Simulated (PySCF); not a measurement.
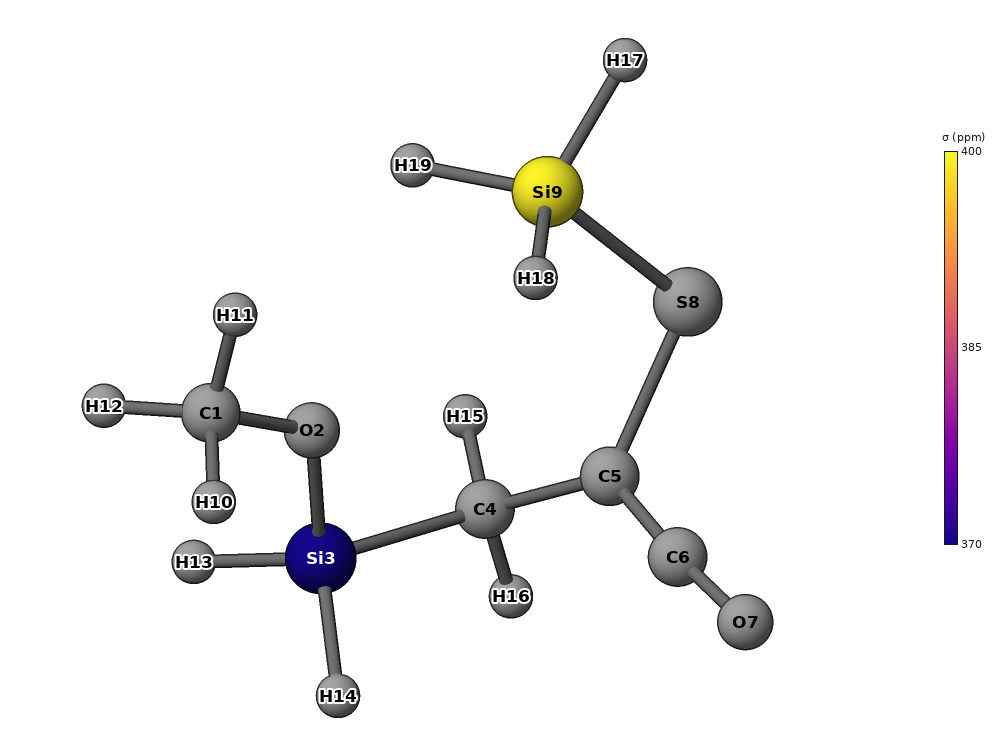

Atoms are coloured by their isotropic NMR shieldings (Si only, the others grey). The geometry was computed by an optimisation with GFN2-xTB. No frequency run is at hand to confirm it as a minimum. Level of theory: GIAO PBE0/pcSseg-1 NMR shielding, non-relativistic, gas phase (PySCF 2.14.0).

List the isotropic NMR shieldings of the Si atoms.

```tsv
atom	σ (ppm)
Si3	370.3
Si9	399.0
```

The geometry is semi-empirical. Around Si such bond lengths and angles can be off by a tenth of an ångström or more and by several degrees, and values that hang on the shape move with them.

Time and hardware: the PBE0/pcSseg-1 NMR shielding run behind this (19 atoms in its input) took 1.7 min on one thread of Arm Neoverse N1, with a peak memory of 1.1 GiB. The host was shared with other jobs, which can slow a run.
